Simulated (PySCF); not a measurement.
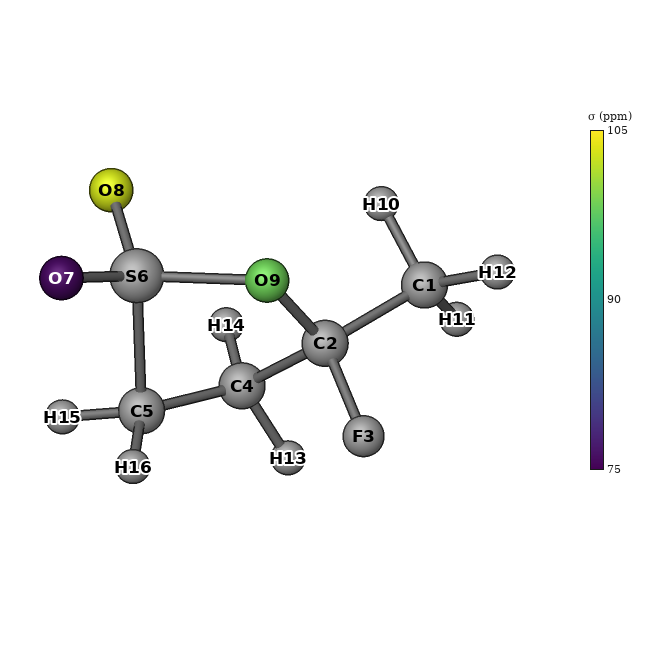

Atoms are coloured by their isotropic NMR shieldings (O only, the others grey). Geometry: a frame of a GFN2-xTB molecular-dynamics simulation, not a minimum. Properties computed with GIAO PBE0/pcSseg-1 NMR shielding, non-relativistic, gas phase (PySCF 2.14.0).

List the isotropic NMR shieldings of the O atoms.

| atom | σ (ppm) |
| --- | --- |
| O7 | 75.9 |
| O8 | 102.8 |
| O9 | 98.4 |

Time and hardware: the PBE0/pcSseg-1 NMR shielding run behind this (16 atoms in its input) took 81 s on one thread (processor not recorded).
